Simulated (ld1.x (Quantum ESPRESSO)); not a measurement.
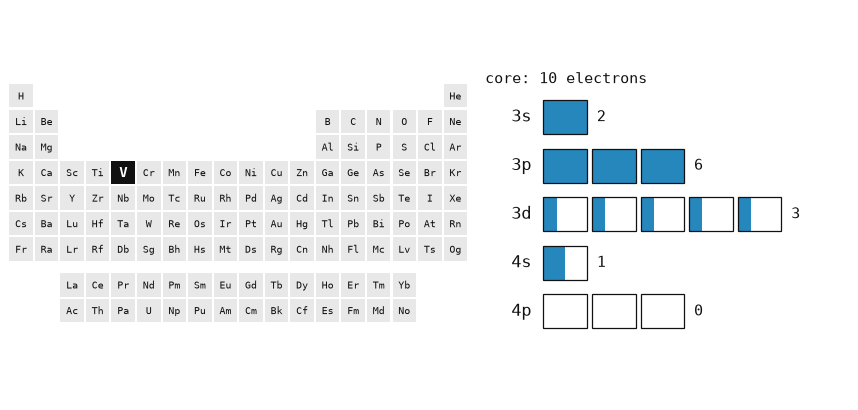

Left, the place of vanadium in the periodic table; right, the valence shells of the reference configuration: a box for each of the 2l + 1 orbitals, shaded by the share of the shell that is filled, with the electron count at the right.

## Pseudopotential generation for V (part 1 of 2)

System: vanadium (V, Z = 23), core [Ne], reference valence 3s2 3p6 3d3 4s1 4p0 (an ion of charge +1), valence charge 13.
Method: PAW potential, PBEsol, fully relativistic, made with ld1.x (Quantum ESPRESSO) 7.5.

**Results in brief**

- outcome: generated
- largest excitation error: -3.5 meV (all-electron minus pseudo) for 3s2 3p5 3d3 4s2 4p0, out of 7 test configurations
- density cutoff estimated by the generator: 142 Ry
- range over which the phases arctan(r u′/u) at the test radius agree within 0.05 rad (a looser test near the poles than one of phase shifts): s: over the whole range computed; p1/2: up to about 3.0 Ry; p3/2: up to about 3.0 Ry; d3/2: up to about 1.3 Ry; d5/2: up to about 1.3 Ry
- hardware: 1 CPU thread, shared host
- wall time: 3.4 s

**Remarks**

No test for ghost states or cutoffs was run on this potential, so its soundness isn't shown.

**Input file**
```
 &input
   title='V', zed=23., rel=2, dft='PBESOL', iswitch=3,
   config='[Ar] 3d3 4s1 4p0', rel_dist='average',
   nld=5, rlderiv=2.55, eminld=-8.0, emaxld=5.0, deld=0.04
 /
 &inputp
   pseudotype=3, lpaw=.true., tm=.true., lloc=-1, rcloc=1.55,
   nlcc=.true., new_core_ps=.true., rcore=1.70,
   which_augfun='PSQ', rmatch_augfun_nc=.true.,
   file_pseudopw='V.UPF', file_wfcaegen='ae.wfc', file_wfcncgen='nc.wfc', file_beta='beta', file_chi='chi', file_wfcusgen='us.wfc'
 /
6
3S  1  0   2.00   0.00  1.35  1.65  0.0
4S  2  0   1.00   0.00  1.35  1.65  0.0
3P  2  1   6.00   0.00  1.50  1.70  0.0
4P  3  1   0.00   0.00  1.50  1.70  0.0
3D  3  2   3.00   0.00  1.70  2.35  0.0
3D  3  2   0.00   3.40  1.70  2.35  0.0
 &test
   configts(1)='3s2 3p6 3d3 4s1 4p0'
 /
```

**Input of the test run**
```
 &input
   title='V', zed=23., rel=2, dft='PBESOL', iswitch=2,
   config='[Ar] 3d3 4s1 4p0', rel_dist='average'
 /
 &test
   file_pseudo='V.UPF', nconf=8,
   configts(1)='3s2 3p6 3d3 4s1 4p0',
   configts(2)='3s2 3p6 3d3 4s2 4p0',
   configts(3)='3s2 3p6 3d3 4s0 4p0',
   configts(4)='3s2 3p6 3d2 4s0 4p0',
   configts(5)='3s2 3p5 3d3 4s2 4p0',
   configts(6)='3s2 3p6 3d3 4s1.5 4p0',
   configts(7)='3s2 3p6 3d3 4s0 4p1',
   configts(8)='3s2 3p6 3d3 4s1 4p1'
 /
```

Launched with:
```bash
ld1.x < V.in > V.out
```

**Log**
```
     Program LD1 v.7.5
     --------------------------- All-electron run ----------------------------

     V
     dirac relativistic calculation

     atomic number is 23.00
     dft =PBESOL   lsd =0 sic =0 latt =0  beta=0.20 tr2=1.0E-14
     Exchange-correlation= PBESOL
                           (   1   4  10   8   0   0   0)
     mesh =1181 r(mesh) = 100.93793 a.u. xmin = -7.00 dx = 0.01250
     1 Ry =  13.60569312 eV, c = 137.03599908

     n l j   nl                  e(Ry)          e(Ha)          e(eV)
     Spin orbit split results
     1 0 0.5 1S 1( 2.00)      -394.3289      -197.1644     -5365.1173
     2 0 0.5 2S 1( 2.00)       -44.7808       -22.3904      -609.2740
     2 1 0.5 2P 1( 2.00)       -37.8464       -18.9232      -514.9264
     2 1 1.5 2P 1( 4.00)       -37.3254       -18.6627      -507.8383
     3 0 0.5 3S 1( 2.00)        -5.7056        -2.8528       -77.6290
     3 1 0.5 3P 1( 2.00)        -3.8301        -1.9150       -52.1112
     3 1 1.5 3P 1( 4.00)        -3.7689        -1.8845       -51.2790
     3 2 1.5 3D 1( 1.20)        -0.9331        -0.4666       -12.6956
     3 2 2.5 3D 1( 1.80)        -0.9281        -0.4641       -12.6275
     4 0 0.5 4S 1( 1.00)        -0.8012        -0.4006       -10.9010
     4 1 0.5 4P 1( 0.00)        -0.5030        -0.2515        -6.8437
     4 1 1.5 4P 1( 0.00)        -0.4989        -0.2495        -6.7880
     Averaged results
     1 0     1S 1( 2.00)      -394.3289      -197.1644     -5365.1173
     2 0     2S 1( 2.00)       -44.7808       -22.3904      -609.2740
     2 1     2P 1( 6.00)       -37.4991       -18.7495      -510.2010
     3 0     3S 1( 2.00)        -5.7056        -2.8528       -77.6290
     3 1     3P 1( 6.00)        -3.7893        -1.8947       -51.5564
     3 2     3D 1( 3.00)        -0.9301        -0.4651       -12.6547
     4 0     4S 1( 1.00)        -0.8012        -0.4006       -10.9010
     4 1     4P 1( 0.00)        -0.5003        -0.2501        -6.8065

     final scf error:  7.8E-15 reached in  22 iterations

     Etot =   -1895.425235 Ry,    -947.712618 Ha,  -25788.574090 eV

     Ekin =    1915.561064 Ry,     957.780532 Ha,   26062.535998 eV
     Encl =   -4504.681387 Ry,   -2252.340693 Ha,  -61289.312566 eV
     Eh   =     781.542886 Ry,     390.771443 Ha,   10633.432668 eV
     Exc  =     -87.847799 Ry,     -43.923899 Ha,   -1195.230191 eV

     normalization and overlap integrals

     s(1S/1S) =  1.000000  <r> =   0.0665  <r2> =    0.0059  r(max) =   0.0435
     s(2S/2S) =  1.000000  <r> =   0.3084  <r2> =    0.1125  r(max) =   0.2565
     s(2P/2P) =  1.000000  <r> =   0.2723  <r2> =    0.0915  r(max) =   0.2074
     s(2P/2P) =  1.000000  <r> =   0.2751  <r2> =    0.0933  r(max) =   0.2100
     s(3S/3S) =  1.000000  <r> =   0.9497  <r2> =    1.0411  r(max) =   0.8204
     s(3P/3P) =  1.000000  <r> =   1.0117  <r2> =    1.2070  r(max) =   0.8411
     s(3P/3P) =  1.000000  <r> =   1.0202  <r2> =    1.2273  r(max) =   0.8517
     s(3D/3D) =  1.000000  <r> =   1.3800  <r2> =    2.5038  r(max) =   0.8954
     s(3D/3D) =  1.000000  <r> =   1.3849  <r2> =    2.5216  r(max) =   0.8954
     s(4S/4S) =  1.000000  <r> =   3.0325  <r2> =   10.4758  r(max) =   2.5909
     s(4P/4P) =  1.000000  <r> =   3.7475  <r2> =   16.1006  r(max) =   3.1645
     s(4P/4P) =  1.000000  <r> =   3.7713  <r2> =   16.3017  r(max) =   3.2043

     ------------------------ End of All-electron run ------------------------

     --------------------- Generating PAW atomic setup --------------------

      Generating local potential from pseudized AE potential:
      Matching radius rcloc =   1.5500

      Local pseudo, rcloc= 1.552 Estimated cut-off energy=     9.99 Ry

      Computing core charge for nlcc:

       r > 1.72 : true rho core
      Core charge pseudized with two Bessel functions
      Integrated core pseudo-charge :   0.00

     Fully relativistic calculation: |psi|^2

     Wfc 3S LC norm =  0.99974854 SC norm =  0.00025145 missing  0.00000001
     Speed at rcutus      0.679 a.u.,  v/c =  0.004953,  (v/c)^2 = -0.00002454

     Wfc 4S LC norm =  0.99996861 SC norm =  0.00002851 missing  0.00000288
     Speed at rcutus      0.566 a.u.,  v/c =  0.004132,  (v/c)^2 =  0.00001707

     Wfc 3P LC norm =  0.99978204 SC norm =  0.00021793 missing  0.00000003
     Speed at rcutus      0.446 a.u.,  v/c =  0.003254,  (v/c)^2 = -0.00001059

     Wfc 3P LC norm =  0.99978493 SC norm =  0.00021500 missing  0.00000007
     Speed at rcutus      0.440 a.u.,  v/c =  0.003208,  (v/c)^2 = -0.00001029

     Wfc 4P LC norm =  0.99997889 SC norm =  0.00002071 missing  0.00000040
     Speed at rcutus      0.375 a.u.,  v/c =  0.002736,  (v/c)^2 =  0.00000749

     Wfc 4P LC norm =  0.99997909 SC norm =  0.00001625 missing  0.00000465
     Speed at rcutus      0.364 a.u.,  v/c =  0.002655,  (v/c)^2 =  0.00000705

     Wfc 3D LC norm =  0.99987609 SC norm =  0.00012388 missing  0.00000003
     Speed at rcutus      0.318 a.u.,  v/c =  0.002321,  (v/c)^2 =  0.00000539

     Wfc 3D LC norm =  0.99987676 SC norm =  0.00012173 missing  0.00000151
     Speed at rcutus      0.321 a.u.,  v/c =  0.002339,  (v/c)^2 =  0.00000547
      Wfc-us  3S rcutus= 1.632  Estimated cut-off energy=    20.52 Ry
      Wfc-us  4S rcutus= 1.632  Estimated cut-off energy=    42.27 Ry
      Wfc-us  3P rcutus= 1.715  Estimated cut-off energy=    28.78 Ry
      Wfc-us  3P rcutus= 1.715  Estimated cut-off energy=    28.74 Ry
      Wfc-us  4P rcutus= 1.715  Estimated cut-off energy=    54.34 Ry
      Wfc-us  4P rcutus= 1.715  Estimated cut-off energy=    54.19 Ry
      Wfc-us  3D rcutus= 2.374  Estimated cut-off energy=    20.89 Ry
      Wfc-us  3D rcutus= 2.374  Estimated cut-off energy=    20.88 Ry
      Wfc-us  3D rcutus= 2.374  Estimated cut-off energy=    23.18 Ry
      Wfc-us  3D rcutus= 2.374  Estimated cut-off energy=    23.16 Ry

     Required augmentation: PSQ   radius:    2.350000

     Q pseudized with Bessel functions
     Expected ecutrho=     141.8591 due to l1=  1   l2=  2

     Estimated PAW energy = -210.806281 Ryd

     The PAW screened D coefficients
     2.32253     2.30177     0.00000     0.00000     0.00000     0.00000
     0.00000     0.00000     0.00000     0.00000
     2.30177     1.05698     0.00000     0.00000     0.00000     0.00000
     0.00000     0.00000     0.00000     0.00000
     0.00000     0.00000    -2.10796     0.00000     0.05122     0.00000
     0.00000     0.00000     0.00000     0.00000
     0.00000     0.00000     0.00000    -2.01571     0.00000     0.05049
     0.00000     0.00000     0.00000     0.00000
     0.00000     0.00000     0.05122     0.00000    -0.28104     0.00000
     0.00000     0.00000     0.00000     0.00000
     0.00000     0.00000     0.00000     0.05049     0.00000    -0.25639
     0.00000     0.00000     0.00000     0.00000
     0.00000     0.00000     0.00000     0.00000     0.00000     0.00000
    -0.95367     0.00000     0.13703     0.00000
     0.00000     0.00000     0.00000     0.00000     0.00000     0.00000
     0.00000    -0.94773     0.00000     0.13630
     0.00000     0.00000     0.00000     0.00000     0.00000     0.00000
     0.13703     0.00000     0.51839     0.00000
     0.00000     0.00000     0.00000     0.00000     0.00000     0.00000
     0.00000     0.13630     0.00000     0.51891

     The PAW descreened D coefficients (US)
     0.20172    -0.62741     0.00000     0.00000     0.00000     0.00000
     0.00000     0.00000     0.00000     0.00000
    -0.62741    -1.17644     0.00000     0.00000     0.00000     0.00000
     0.00000     0.00000     0.00000     0.00000
     0.00000     0.00000     0.81482     0.00000    -0.68461     0.00000
     0.00000     0.00000     0.00000     0.00000
     0.00000     0.00000     0.00000     0.68984     0.00000    -0.64726
     0.00000     0.00000     0.00000     0.00000
     0.00000     0.00000    -0.68461     0.00000    -1.71392     0.00000
     0.00000     0.00000     0.00000     0.00000
     0.00000     0.00000     0.00000    -0.64726     0.00000    -1.59925
     0.00000     0.00000     0.00000     0.00000
     0.00000     0.00000     0.00000     0.00000     0.00000     0.00000
     3.86826     0.00000     2.44957     0.00000
     0.00000     0.00000     0.00000     0.00000     0.00000     0.00000
     0.00000     3.84709     0.00000     2.44956
     0.00000     0.00000     0.00000     0.00000     0.00000     0.00000
     2.44957     0.00000     1.37549     0.00000
     0.00000     0.00000     0.00000     0.00000     0.00000     0.00000
     0.00000     2.44956     0.00000     1.38025

     ------------------- End of pseudopotential generation -------------------

     --------------------------- All-electron run ----------------------------

     V
     dirac relativistic calculation

     atomic number is 23.00
     dft = SLA  PW   PSX  PSC   lsd =0 sic =0 latt =0  beta=0.20 tr2=1.0E-14
     Exchange-correlation=  SLA  PW   PSX  PSC
                           (   1   4  10   8   0   0   0)
     mesh =1181 r(mesh) = 100.93793 a.u. xmin = -7.00 dx = 0.01250
     1 Ry =  13.60569312 eV, c = 137.03599908

     n l j   nl                  e(Ry)          e(Ha)          e(eV)
     Spin orbit split results
     1 0 0.5 1S 1( 2.00)      -394.3289      -197.1644     -5365.1173
     2 0 0.5 2S 1( 2.00)       -44.7808       -22.3904      -609.2740
     2 1 0.5 2P 1( 2.00)       -37.8464       -18.9232      -514.9264
     2 1 1.5 2P 1( 4.00)       -37.3254       -18.6627      -507.8383
     3 0 0.5 3S 1( 2.00)        -5.7056        -2.8528       -77.6290
     3 1 0.5 3P 1( 2.00)        -3.8301        -1.9150       -52.1112
     3 1 1.5 3P 1( 4.00)        -3.7689        -1.8845       -51.2790
     3 2 1.5 3D 1( 1.20)        -0.9331        -0.4666       -12.6956
     3 2 2.5 3D 1( 1.80)        -0.9281        -0.4641       -12.6275
     4 0 0.5 4S 1( 1.00)        -0.8012        -0.4006       -10.9010
     4 1 0.5 4P 1( 0.00)        -0.5030        -0.2515        -6.8437
     4 1 1.5 4P 1( 0.00)        -0.4989        -0.2495        -6.7880
     Averaged results
     1 0     1S 1( 2.00)      -394.3289      -197.1644     -5365.1173
     2 0     2S 1( 2.00)       -44.7808       -22.3904      -609.2740
     2 1     2P 1( 6.00)       -37.4991       -18.7495      -510.2010
     3 0     3S 1( 2.00)        -5.7056        -2.8528       -77.6290
     3 1     3P 1( 6.00)        -3.7893        -1.8947       -51.5564
     3 2     3D 1( 3.00)        -0.9301        -0.4651       -12.6547
     4 0     4S 1( 1.00)        -0.8012        -0.4006       -10.9010
     4 1     4P 1( 0.00)        -0.5003        -0.2501        -6.8065

     final scf error:  7.8E-15 reached in  22 iterations

     Etot =   -1895.425235 Ry,    -947.712618 Ha,  -25788.574090 eV

     Ekin =    1915.561064 Ry,     957.780532 Ha,   26062.535998 eV
     Encl =   -4504.681387 Ry,   -2252.340693 Ha,  -61289.312566 eV
     Eh   =     781.542886 Ry,     390.771443 Ha,   10633.432668 eV
     Exc  =     -87.847799 Ry,     -43.923899 Ha,   -1195.230191 eV

     normalization and overlap integrals

     s(1S/1S) =  1.000000  <r> =   0.0665  <r2> =    0.0059  r(max) =   0.0435
     s(2S/2S) =  1.000000  <r> =   0.3084  <r2> =    0.1125  r(max) =   0.2565
     s(2P/2P) =  1.000000  <r> =   0.2723  <r2> =    0.0915  r(max) =   0.2074
     s(2P/2P) =  1.000000  <r> =   0.2751  <r2> =    0.0933  r(max) =   0.2100
     s(3S/3S) =  1.000000  <r> =   0.9497  <r2> =    1.0411  r(max) =   0.8204
     s(3P/3P) =  1.000000  <r> =   1.0117  <r2> =    1.2070  r(max) =   0.8411
     s(3P/3P) =  1.000000  <r> =   1.0202  <r2> =    1.2273  r(max) =   0.8517
     s(3D/3D) =  1.000000  <r> =   1.3800  <r2> =    2.5038  r(max) =   0.8954
     s(3D/3D) =  1.000000  <r> =   1.3849  <r2> =    2.5216  r(max) =   0.8954
     s(4S/4S) =  1.000000  <r> =   3.0325  <r2> =   10.4758  r(max) =   2.5909
     s(4P/4P) =  1.000000  <r> =   3.7475  <r2> =   16.1006  r(max) =   3.1645
     s(4P/4P) =  1.000000  <r> =   3.7713  <r2> =   16.3017  r(max) =   3.2043

     ------------------------ End of All-electron run ------------------------

     Computing logarithmic derivative in   2.54282
     Computing logarithmic derivative in   2.54282
     Computing the partial wave expansion
     R is outside the sphere for l=    0 j= 0.50
     R is outside the sphere for l=    0 j= 0.50
     R is outside the sphere for l=    1 j= 0.50
     R is outside the sphere for l=    1 j= 0.50
     R is outside the sphere for l=    1 j= 1.50
     R is outside the sphere for l=    1 j= 1.50
     R is outside the sphere for l=    2 j= 1.50
     R is outside the sphere for l=    2 j= 1.50
     R is outside the sphere for l=    2 j= 2.50
     R is outside the sphere for l=    2 j= 2.50

     ---------------------- Testing the pseudopotential ----------------------

     V
     dirac relativistic calculation

     atomic number is 23.00   valence charge is 13.00
     dft = SLA  PW   PSX  PSC   lsd =0 sic =0 latt =0  beta=0.20 tr2=1.0E-14
     mesh =1181 r(mesh) = 100.93793 xmin = -7.00 dx = 0.01250

     n l  j  nl             e AE (Ry)       e PS (Ry)    De AE-PS (Ry)
     1 0 0.5 3S   1( 2.00)       -5.70563       -5.70563       -0.00000
     2 1 0.5 3P   1( 2.00)       -3.83010       -3.83010        0.00000
     2 1 1.5 3P   1( 4.00)       -3.76893       -3.76894        0.00000
     3 2 1.5 3D   1( 1.20)       -0.93311       -0.93311        0.00000
     3 2 2.5 3D   1( 1.80)       -0.92810       -0.92810        0.00000
     2 0 0.5 4S   1( 1.00)       -0.80121       -0.80121       -0.00000
     3 1 0.5 4P   1( 0.00)       -0.50300       -0.50299       -0.00001
     3 1 1.5 4P   1( 0.00)       -0.49891       -0.49890       -0.00000

     eps = 7.3E-15  iter = 28

     Etot =   -1895.425235 Ry,    -947.712618 Ha,  -25788.574090 eV
     Etotps =  -210.806272 Ry,    -105.403136 Ha,   -2868.165449 eV

     Ekin =     166.350371 Ry,      83.175185 Ha,    2263.312095 eV
     Encl =    -398.838021 Ry,    -199.419010 Ha,   -5426.467713 eV
     Ehrt =     109.529182 Ry,      54.764591 Ha,    1490.220437 eV
     Ecxc =     -87.847804 Ry,     -43.923902 Ha,   -1195.230267 eV
     (Ecc =      -0.000036 Ry,      -0.000018 Ha,      -0.000487 eV)

     ---------------------- End of pseudopotential test ----------------------
```

**Output of the test run (extracts)**
```
     ---------------------- Testing the pseudopotential ----------------------

     V
     dirac relativistic calculation

     atomic number is 23.00   valence charge is 13.00
     dft =SLA  PW   PSX  PSC   lsd =0 sic =0 latt =0  beta=0.20 tr2=1.0E-14
     mesh =1181 r(mesh) = 100.93793 xmin = -7.00 dx = 0.01250

     n l  j  nl             e AE (Ry)       e PS (Ry)    De AE-PS (Ry)
     1 0 0.5 3S   1( 2.00)       -5.70563       -5.70563       -0.00000
     2 1 0.5 3P   1( 2.00)       -3.83010       -3.83010        0.00000
     2 1 1.5 3P   1( 4.00)       -3.76893       -3.76894        0.00000
     3 2 1.5 3D   1( 1.20)       -0.93311       -0.93311        0.00000
     3 2 2.5 3D   1( 1.80)       -0.92810       -0.92810        0.00000
     2 0 0.5 4S   1( 1.00)       -0.80121       -0.80121       -0.00000
     3 1 0.5 4P   1( 0.00)       -0.50300       -0.50299       -0.00001
     3 1 1.5 4P   1( 0.00)       -0.49891       -0.49890       -0.00000

     eps = 9.2E-15  iter = 32

     Etot =   -1895.425235 Ry,    -947.712618 Ha,  -25788.574090 eV
     Etotps =  -210.806272 Ry,    -105.403136 Ha,   -2868.165449 eV

     Ekin =     166.350371 Ry,      83.175185 Ha,    2263.312095 eV
     Encl =    -398.838021 Ry,    -199.419010 Ha,   -5426.467714 eV
     Ehrt =     109.529182 Ry,      54.764591 Ha,    1490.220437 eV
     Ecxc =     -87.847804 Ry,     -43.923902 Ha,   -1195.230267 eV
     (Ecc =      -0.000036 Ry,      -0.000018 Ha,      -0.000487 eV)

     ---------------------- End of pseudopotential test ----------------------

     ---------------------- Testing the pseudopotential ----------------------

     V
     dirac relativistic calculation

     atomic number is 23.00   valence charge is 13.00
     dft =SLA  PW   PSX  PSC   lsd =0 sic =0 latt =0  beta=0.20 tr2=1.0E-14
     mesh =1181 r(mesh) = 100.93793 xmin = -7.00 dx = 0.01250

     n l  j  nl             e AE (Ry)       e PS (Ry)    De AE-PS (Ry)
     1 0 0.5 3S   1( 2.00)       -5.14652       -5.14647       -0.00005
     2 1 0.5 3P   1( 2.00)       -3.27036       -3.27029       -0.00007
     2 1 1.5 3P   1( 4.00)       -3.20910       -3.20902       -0.00008
     3 2 1.5 3D   1( 1.20)       -0.38395       -0.38386       -0.00010
     3 2 2.5 3D   1( 1.80)       -0.37912       -0.37902       -0.00010
     2 0 0.5 4S   1( 2.00)       -0.34657       -0.34651       -0.00006
     3 1 0.5 4P   1( 0.00)       -0.10634       -0.10635        0.00000
     3 1 1.5 4P   1( 0.00)       -0.10397       -0.10398        0.00001

     eps = 9.6E-15  iter = 31

     Etot =   -1895.994822 Ry,    -947.997411 Ha,  -25796.323709 eV
     Etotps =  -211.375817 Ry,    -105.687909 Ha,   -2875.914500 eV
     dEtot_ae =      -0.569586 Ry
     dEtot_ps =      -0.569545 Ry,   Delta E=      -0.000042 Ry

     Ekin =     166.930578 Ry,      83.465289 Ha,    2271.206215 eV
     Encl =    -406.562623 Ry,    -203.281311 Ha,   -5531.566283 eV
     Ehrt =     116.438583 Ry,      58.219291 Ha,    1584.227621 eV
     Ecxc =     -88.182354 Ry,     -44.091177 Ha,   -1199.782054 eV
     (Ecc =      -0.000036 Ry,      -0.000018 Ha,      -0.000487 eV)

     ---------------------- End of pseudopotential test ----------------------

     ---------------------- Testing the pseudopotential ----------------------

     V
     dirac relativistic calculation

     atomic number is 23.00   valence charge is 13.00
     dft =SLA  PW   PSX  PSC   lsd =0 sic =0 latt =0  beta=0.20 tr2=1.0E-14
     mesh =1181 r(mesh) = 100.93793 xmin = -7.00 dx = 0.01250

     n l  j  nl             e AE (Ry)       e PS (Ry)    De AE-PS (Ry)
     1 0 0.5 3S   1( 2.00)       -6.35887       -6.35895        0.00007
     2 1 0.5 3P   1( 2.00)       -4.48286       -4.48297        0.00011
     2 1 1.5 3P   1( 4.00)       -4.42169       -4.42181        0.00012
     3 2 1.5 3D   1( 1.20)       -1.56630       -1.56644        0.00014
     3 2 2.5 3D   1( 1.80)       -1.56105       -1.56120        0.00015
     2 0 0.5 4S   1( 0.00)       -1.29141       -1.29166        0.00026
     3 1 0.5 4P   1( 0.00)       -0.94019       -0.94040        0.00021
     3 1 1.5 4P   1( 0.00)       -0.93430       -0.93452        0.00022

     eps = 9.8E-15  iter = 18

     Etot =   -1894.381337 Ry,    -947.190668 Ha,  -25774.371122 eV
     Etotps =  -209.762271 Ry,    -104.881136 Ha,   -2853.961094 eV
     dEtot_ae =       1.043899 Ry
     dEtot_ps =       1.044001 Ry,   Delta E=      -0.000102 Ry

     Ekin =     165.280518 Ry,      82.640259 Ha,    2248.756013 eV
     Encl =    -389.589873 Ry,    -194.794936 Ha,   -5300.640251 eV
     Ehrt =     102.057567 Ry,      51.028783 Ha,    1388.563935 eV
     Ecxc =     -87.510484 Ry,     -43.755242 Ha,   -1190.640792 eV
     (Ecc =      -0.000036 Ry,      -0.000018 Ha,      -0.000487 eV)

     ---------------------- End of pseudopotential test ----------------------
```

(Continued in part 2.)
